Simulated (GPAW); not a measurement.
# Charge redistribution in NbRh₃

NbRh₃ (space group Pm3̄m, No. 221); a = 3.898 Å. The map shows the electron density less that of free, spherical, neutral atoms set at the same places, in a plane through a Rh atom and its nearest neighbour. It comes from a PBE density from GPAW (a 450 eV cutoff and 6 × 6 × 6 k-points). The geometry is the one relaxed with PBE. Orange marks more electrons than in the free atoms, purple fewer; grey discs hide the 0.65 Å about each nucleus in or near the plane.

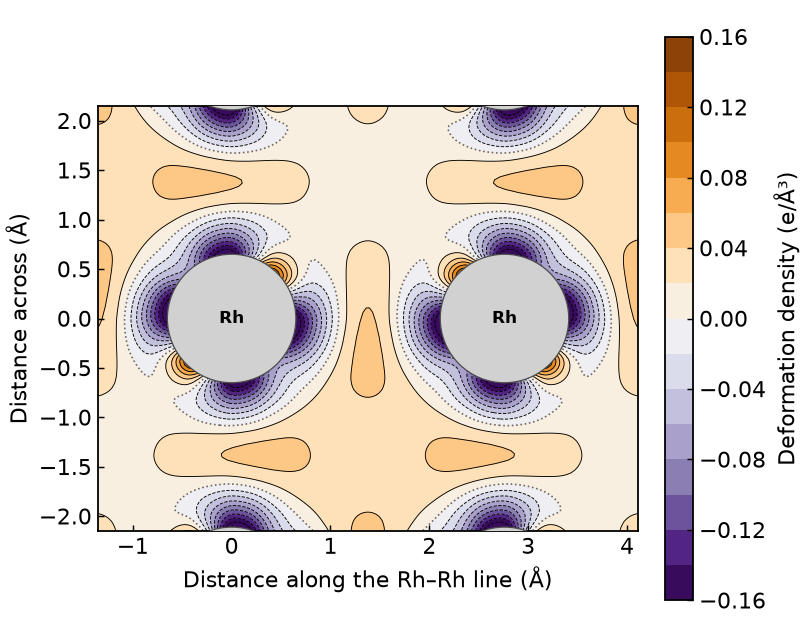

The two atoms are 2.76 Å apart, and the deformation density between them is highest about halfway, at 0.048 e/Å³. There is no strong ridge between the nuclei, as is usual for metals, whose bonding electrons are spread over the whole crystal. Summed over the region nearest to each atom, the charges are Rh −0.11 e and Nb +0.33 e (positive: electrons lost). In the whole cell, more than half an ångström from the nuclei, the deformation density runs from −0.278 to 0.198 e/Å³. The structure is taken as given: this run doesn't tell whether it is the form that the compound takes at room conditions.

Unless a measurement is named, the values are calculated.

Measured cost: 19 s on 4 MPI ranks of Arm Neoverse N1, shared host (GPAW, SCF and density, PBE, NbRh3, 4 atoms, k-mesh 6×6×6, cutoff 450 eV).
